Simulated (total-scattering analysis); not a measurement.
# G(r) of zinc-blende InP

The sample is zinc-blende InP at 860 K, 64 atoms in a periodic box. The method: ab initio molecular dynamics, DFT, PBEsol, plane waves, PAW, Langevin thermostat, no spin, fixed volume, run in the unnamed code. The density is 4.71 g/cm³. All curves are averages over 1.2 ps.

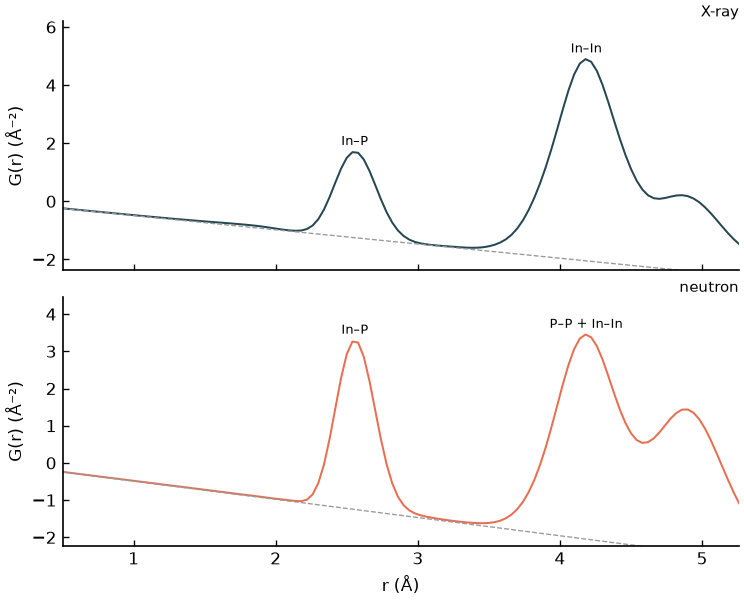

In the X-ray curve the peak at 2.56 Å comes mainly from In–P pairs and that at 4.18 Å from In–In pairs. In the neutron curve the peak at 2.56 Å comes mainly from In–P pairs and that at 4.18 Å from P–P and In–In pairs together. X-rays bring out In–In (59 % of their weight at Q = 0, 20 % for neutrons), neutrons P–P (31 % against 5 %). The dashed line is −4πρ₀r, with 0.0389 atoms per Å³; G(r) runs along it at small r, where there are no pairs. The curves include the broadening of a measurement up to Q = 25 Å⁻¹ with a Lorch window.

Values given without a source come from calculations.

Run time: 1.8 h on 4 threads of Arm Neoverse V1, shared host (unnamed code, dynamics stopped short of 549 steps, PBEsol, InP, 64 atoms, k-mesh 1×1×1, cutoff 420 eV).
